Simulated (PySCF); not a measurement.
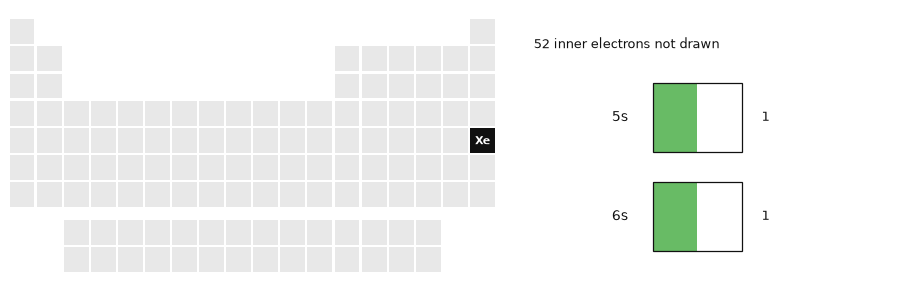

*Left, the place of xenon in the periodic table; right, the outer shells of the nominal configuration: a box for each of the 2l + 1 orbitals, shaded by the share of the shell that is filled, with the electron count at the right.*

## Atomic calculation for Xe

- system: Xe, configuration 1s2 2s2 2p6 3s2 3p6 3d10 4s2 4p6 4d10 5s1 5p6 6s1, multiplicity 3.
- method: unrestricted TPSSh, def2-QZVPPD with ECP28, scalar-relativistic core potential (PySCF)

Key numbers:

- outcome: converged
- total energy (valence electrons, under a core potential): −328.481132 hartree
- ⟨S²⟩: 2.001
- SCF iterations: 7
- hardware: 1 CPU thread, shared host
- CPU time: 2.5 s (integrals apart)

Remarks:

The driver held the occupations shell by shell, and empty s levels lie below the filled 5p. This is not the ground configuration of the species.

Input:
```python
from pyscf import gto, scf, dft, mp, cc
mol = gto.M(atom="Xe 0 0 0", charge=0, spin=2, symmetry="D2h",
            basis="def2-QZVPPD",
            ecp="def2-QZVPPD")
mf = dft.UKS(mol, xc="TPSSH")
mf.irrep_nelec = {'Ag': (5, 3), 'B1g': (1, 1), 'B2g': (1, 1), 'B3g': (1, 1), 'B1u': (2, 2), 'B2u': (2, 2), 'B3u': (2, 2)}
mf.kernel()
```

The script is an equivalent of what the driver set up; the driver started from orbitals of its own, so the log can be shorter than this script's would be, and it computed the properties (radii, ⟨L²⟩, response) afterwards. It held the occupations shell by shell, which the script's counts by irreducible representation don't always enforce.

The program's output (extracts):
```
damping factor = 0
level_shift factor = 0
DIIS = <class 'pyscf.scf.diis.CDIIS'>
diis_start_cycle = 1
diis_space = 10
diis_damp = 0
SCF conv_tol = 1e-09
SCF conv_tol_grad = None
number electrons alpha = 14  beta = 12
XC functionals = TPSSH
    V. N. Staroverov, G. E. Scuseria, J. Tao, and J. P. Perdew.,  J. Chem. Phys. 119, 12129 (2003)
cycle= 1 E= -328.48084210904  delta_E= -0.0056  |g|= 0.0225  |ddm|= 0.684
cycle= 2 E= -328.481085251454  delta_E= -0.000243  |g|= 0.00915  |ddm|= 0.138
cycle= 3 E= -328.481127538575  delta_E= -4.23e-05  |g|= 0.0045  |ddm|= 0.117
cycle= 4 E= -328.481131642038  delta_E= -4.1e-06  |g|= 0.000275  |ddm|= 0.0129
cycle= 5 E= -328.481131783833  delta_E= -1.42e-07  |g|= 3.48e-05  |ddm|= 0.0225
cycle= 6 E= -328.481131788257  delta_E= -4.42e-09  |g|= 2.98e-06  |ddm|= 0.00595
cycle= 7 E= -328.481131788278  delta_E= -2.03e-11  |g|= 5.13e-08  |ddm|= 0.000423
converged SCF energy = -328.481131788278  <S^2> = 2.000895  2S+1 = 3.0005966
```

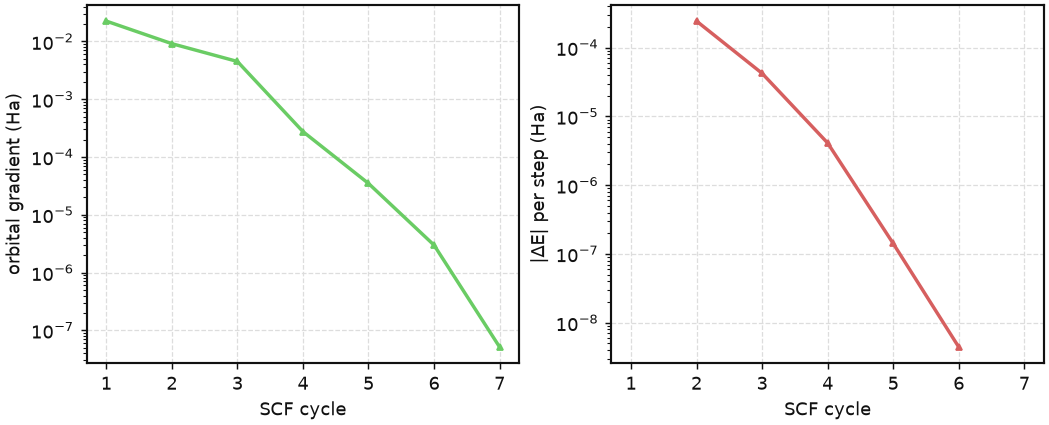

*Convergence: orbital gradient and change of the energy from step to step (the smallest changes aren't drawn) against the SCF cycle.*

The residual falls at every step. It goes from 0.022 to 5.1×10⁻⁸ in 7 steps.

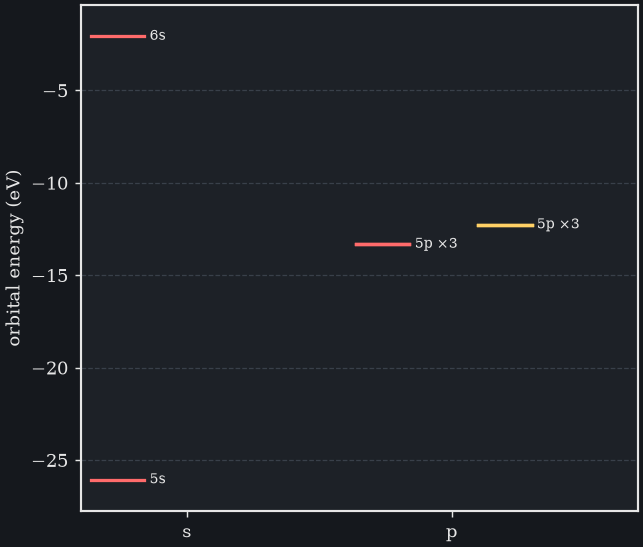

*Orbital energies of the mean field, from the top down to −26.1 eV, by angular momentum, α spin at the left of each column and β at the right; ×n counts the orbitals under one label. Empty levels that the record names by l alone aren't drawn.*

The highest filled orbital is 6s α at −2.08 eV, the lowest empty one s β at −23.8 eV.
